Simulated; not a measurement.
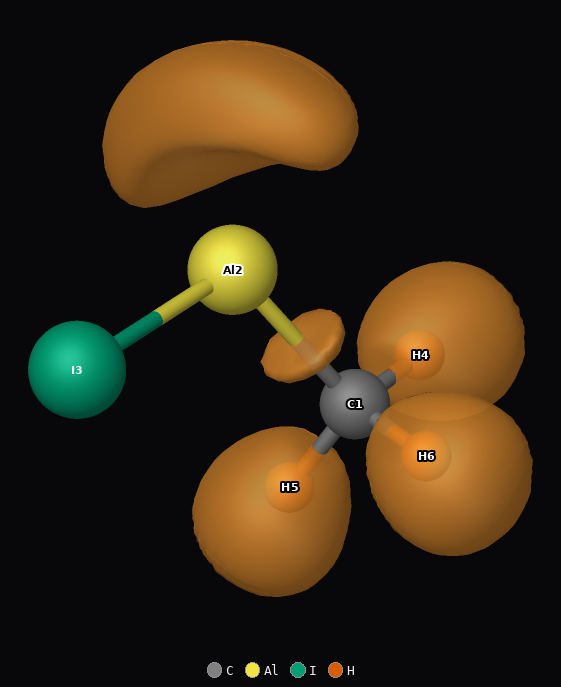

Figure. CH$_{3}$AlI (SMILES [CH3][Al][I]) (doublet). Isosurface of the electron localisation function at 0.9 (orange), seen at an oblique angle. Core shells and regions of very low density are left out.

Geometry: r2SCAN-D4/def2-SVP; core potentials replace the inner electrons of I.

Level of theory: isolated molecule in a Gaussian basis; Kohn-Sham density functional theory, functional PBE0.

```xyz
6

C    -0.6097   -0.9210    0.2532
Al   -0.1464    0.6059   -0.8983
I     2.2750    1.2865   -0.9505
H    -1.6828   -1.1667    0.2483
H    -0.3037   -0.7035    1.2916
H    -0.0449   -1.8112   -0.0753
```

**Where are the electrons localised?**

The ELF exceeds this value in one region between bonded Al–C atoms (shared pairs), three regions around hydrogen nuclei and one lobe on Al, pointing away from the bonds (non-bonding electrons).

Values along some short contacts:
C–Al (1.97 Å): the ELF peaks at about 0.95 between the atoms; a shared but strongly polarised pair. Al–I (2.52 Å): the ELF peaks at about 0.80 in the valence shell of I, 1.3 Å from its nucleus, and is about 0.80 at the midpoint.

The run behind this (6 atoms in its input) took 25 s (wall time) on one thread of AMD EPYC (Zen 3). The command was `dft run input.yaml --threads 1 --pin off --max-ram 2610MiB --events-out events.jsonl --progress --plain --runs-dir runs`. The host was shared, and the program was a development build.
